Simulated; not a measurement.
# States layer by layer in three layers of 2H-WSe₂

The density of states of three layers of 2H-WSe₂, projected onto the atoms of each layer (PBE-D3(BJ), 18 × 18 k-points in the plane). Symbols along the top name the layers, the dashed line is the valence edge. The brightest or darkest 1 % of values share one colour.

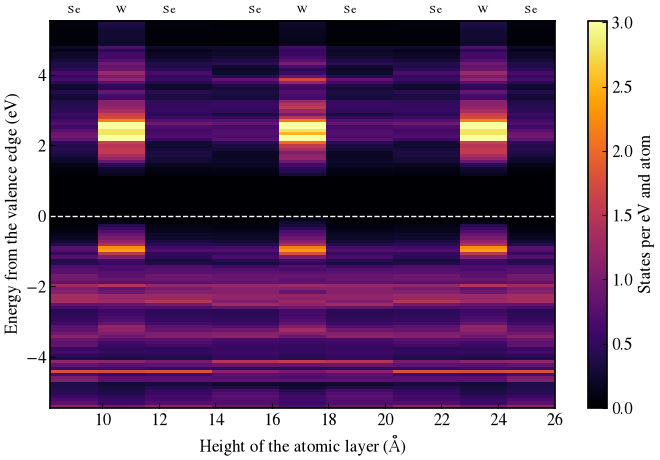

On this mesh of k-points the gap is 1.10 eV, and no layer has states in it. In the top 1 eV of the valence band the W layers at 10.7, 17.1 and 23.5 Å have the most states per atom (0.91 per eV), in the lowest 1 eV of the conduction band the W layers at 10.7, 17.1 and 23.5 Å (0.92). Spin–orbit coupling is left out.

Unless a measurement is named, the values are calculated.

Measured cost: 70 s on 4 threads of Arm Neoverse V1, shared host (SCF, bands and DOS, PBE-D3(BJ), WSe2, 9 atoms, k-mesh 18×18×1, cutoff 420 eV).
